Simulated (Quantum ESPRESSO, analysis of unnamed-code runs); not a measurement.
# AlP (F-43m):C_P (−1), modes by finite differences (Quantum ESPRESSO), part 2 of 2

Aim: the highest vibrational modes at C_P in AlP (F-43m), charge −1, from forces under small displacements. Model: a cell of 64 host atoms with 1 P taken out and 1 C put in.

Quantum ESPRESSO 7.5; Quantum ESPRESSO plane-wave DFT, LDA-PW92, JTH 2.0 LDA potentials; relaxation and finite-displacement force constants of a defect supercell.

So far: Set-up; Relaxation.

### Step 2. Relaxation (continued)

Level of this step: Quantum ESPRESSO plane-wave DFT, LDA-PW92, JTH 2.0 LDA potentials; relaxation of all atoms of a defect supercell at fixed charge in a uniform background (Quantum ESPRESSO).

Step by step:

```csv
step,energy less that of the first step (eV)
0,0.0000
1,-0.8648
2,-1.6046
3,-2.3501
4,-2.6172
5,-2.6902
6,-2.7768
7,-2.8210
8,-2.8325
9,-2.8377
10,-2.8402
11,-2.8413
12,-2.8419
13,-2.8422
14,-2.8424
```

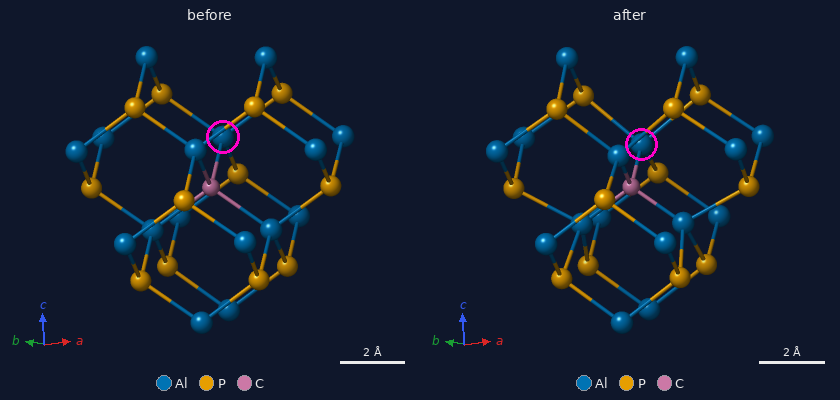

Before and after: the atoms that start within 5 Å of the centre. Al57, which moves most, is ringed if it is among them.

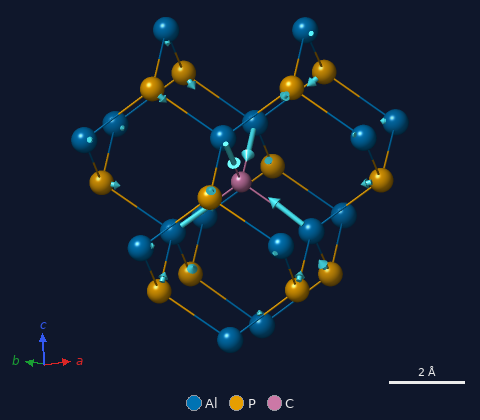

Displacements in the relaxation near the centre, exaggerated; the longest in the cell stands for 0.37 Å.

The atoms that moved most (Å):

```csv
atom,dx,dy,dz,length
Al57,-0.211,-0.209,0.218,0.368
Al12,0.214,-0.224,-0.197,0.367
Al19,0.207,0.197,0.206,0.352
Al34,-0.183,0.211,-0.196,0.341
P46,-0.082,-0.058,-0.013,0.101
P38,-0.069,0.069,0.020,0.099
P15,-0.008,-0.059,-0.075,0.096
P37,-0.059,-0.019,-0.066,0.091
```

First to last step the energy falls by 2.842 eV; the largest move, 0.37 Å, is that of Al57 and 1 other atom alike.

### Step 3. Displaced atoms

Forces at +u and −u give one row of force constants by a central difference; the threshold is tighter, since small differences of forces are read.

5 atoms, the light atom and those nearest to it (C8, Al12, Al19, Al34 and Al57) are moved by ±0.015 Å along x, y and z, one at a time: 30 runs. The first:

pw.in

```
&CONTROL
  calculation = 'scf'
  prefix = 'pwscf'
  outdir = './tmp'
  pseudo_dir = './pseudo'
  tprnfor = .true.
  disk_io = 'low'
/
&SYSTEM
  ibrav = 0
  nat = 64
  ntyp = 3
  ecutwfc = 36
  ecutrho = 216
  nbnd = 136
  occupations = 'smearing'
  smearing = 'fd'
  degauss = 0.00073499
  tot_charge = -1
  nosym = .true.
/
&ELECTRONS
  conv_thr = 1d-09
  electron_maxstep = 100
  mixing_beta = 0.5
  startingpot = 'file'
  startingwfc = 'file'
/
ATOMIC_SPECIES
Al    26.9815 Al.LDA_PW-JTH.UPF
P     30.9738 P.LDA_PW-JTH.UPF
C     12.0110 C.LDA_PW-JTH.UPF
CELL_PARAMETERS angstrom
  10.8608987328    0.0000000000    0.0000000000
   0.0000000000    0.0000000000  -10.8608987328
   0.0000000000   10.8608987328    0.0000000000
ATOMIC_POSITIONS crystal
Al    -0.0004082051    0.0000184124    0.0001066548
Al     0.0014836027    0.2505082012    0.2497840446
[... 5 atom lines left out ...]
C      0.3759569072    0.3751896869    0.3750202521
[... 3 atom lines left out ...]
Al     0.2685835549    0.2692836685    0.4808190513
[... 6 atom lines left out ...]
Al     0.2688239569    0.4811596691    0.2690834947
[... 14 atom lines left out ...]
Al     0.4803625406    0.2692935447    0.2689773803
[... 11 atom lines left out ...]
P      0.6194264255    0.3765662544    0.6196013287
[... 10 atom lines left out ...]
Al     0.4805486344    0.4810049847    0.4808614972
[... 6 atom lines left out ...]
P      0.8743693177    0.8750424874    0.8747116180
K_POINTS gamma
```

Run with:

```console
$ OMP_NUM_THREADS=1 mpirun -n 4 pw.x -in pw.in > pw.out
```

What it wrote:

```text
[shortened: banners, details of potentials and solvers, and blank lines are left out]
[banner, memory and clock lines left out]
     file Al.LDA_PW-JTH.UPF: wavefunction(s)  3S 0S 3P 0P renormalized
     file P.LDA_PW-JTH.UPF: wavefunction(s)  0S 0P renormalized
     file C.LDA_PW-JTH.UPF: wavefunction(s)  0S 2P 0P renormalized
     gamma-point specific algorithms are used
     bravais-lattice index     =            0
     lattice parameter (alat)  =      20.5241  a.u.
     unit-cell volume          =    8645.5752 (a.u.)^3
     number of atoms/cell      =           64
     number of atomic types    =            3
     number of electrons       =       256.00
     number of Kohn-Sham states=          136
     kinetic-energy cutoff     =      36.0000  Ry
     charge density cutoff     =     216.0000  Ry
     scf convergence threshold =      1.0E-09
     mixing beta               =       0.5000
     number of iterations used =            8  plain     mixing
[...]
./tmp/pwscf.save/charge-density
     Checking if some PAW data can be deallocated...
     Self-consistent Calculation
     iteration #  1     ecut=    36.00 Ry     beta= 0.50
     total energy              =   -2874.68240869 Ry
     estimated scf accuracy    <       0.00901244 Ry
     iteration #  2     ecut=    36.00 Ry     beta= 0.50
[...]
total energy              =   -2874.68508591 Ry
     estimated scf accuracy    <          2.7E-09 Ry
     iteration # 10     ecut=    36.00 Ry     beta= 0.50
[...]
k = 0.0000 0.0000 0.0000 ( 15732 PWs)   bands (ev):
    -6.5984  -5.7217  -5.6889  -5.6889  -5.6885  -5.6801  -5.6800  -5.0246
[...]
the Fermi energy is     5.9712 ev
!    total energy              =   -2874.68508591 Ry
[...]
estimated scf accuracy    <          6.5E-10 Ry
[...]
convergence has been achieved in  10 iterations
     Forces acting on atoms (cartesian axes, Ry/au):
     atom    1 type  1   force =     0.00027297    0.00018060   -0.00031044
[...]
Total force =     0.010548     Total SCF correction =     0.000054
```

Hardware: 4 MPI ranks of Arm Neoverse V1, shared host.

Force on C8 when it is itself moved (eV/Å):

```csv
move,Fx,Fy,Fz
−x,0.2302,-0.0063,0.0051
+x,-0.2292,-0.0067,0.0056
−y,0.0006,0.2233,0.0054
+y,0.0001,-0.2363,0.0054
−z,0.0001,-0.0065,0.2352
+z,0.0006,-0.0065,-0.2243
```

### Step 4. The modes

The force constants among the moved atoms are symmetrised, corrected on the diagonal by the sum over all atoms, weighted by the masses and diagonalised.

Frequencies (cm⁻¹): 235, 235, 235, 287, 287, 287, 323, 323, 327, 327, 327, 421, 639, 640, 640.

The highest, neighbours within 1.3 cm⁻¹ together:

```csv
mode (cm⁻¹),modes,mostly on,share
640,3,C8,0.82
421,1,4 Al atoms,1.00
327,3,4 Al atoms,0.99
323,2,4 Al atoms,1.00
287,3,4 Al atoms,1.00
```

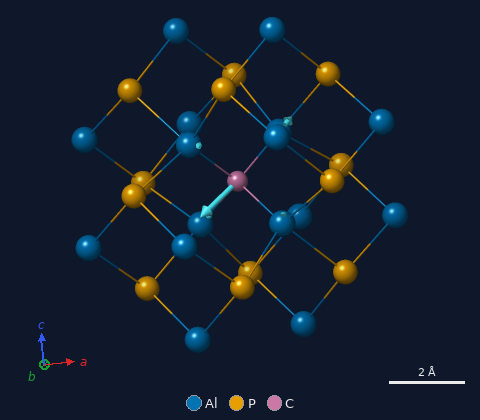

Displacements in the mode at 640 cm⁻¹; arrows are exaggerated.

With one mass changed (modes that lie mostly on that atom and can be followed):

```csv
atom,new mass (u),mode (cm⁻¹),with the new mass (cm⁻¹),old over new
C8,13.003,640,620,1.033
C8,13.003,640,619,1.033
C8,13.003,639,619,1.033
```

### Step 5. What came out

```
atoms displaced      : 5
highest modes        : 640 (3 modes), 421, 327 (3 modes), 323 (2 modes) cm⁻¹
highest mode lies on : C8, share 0.82
```

**Reading.** The highest mode lies at 640 cm⁻¹, with a share of 0.82 on C8. In the relaxed cell the nearest neighbours of C8 are Al57 at 1.99 Å, Al19 at 1.99 Å and Al12 at 1.99 Å. A mass of 13.00 u on C8 moves the 640 cm⁻¹ mode to 620 cm⁻¹, a ratio of 1.033 against 1.040 for the atom alone on a fixed wall. The host's spectrum isn't part of this session; modes inside it are discrete here only because the other atoms are held. Limits: harmonic modes at zero temperature, one cell at the zone centre, and LDA-PW92's own bond lengths, which move frequencies by a few per cent; hydrogen in a bridge or a short hydrogen bond is strongly anharmonic, and modes on the outer displaced atoms depend on the cut.

[Logs are printed without paths, hosts, clocks, repeated set-up lines and the standing remarks that a program may print on its own settings, such as how far it seeks lower states.]

[Hosts, paths, dates, database ids (printed as entryN), source tags and the programs' standing remarks are cut or masked in the printed files.]
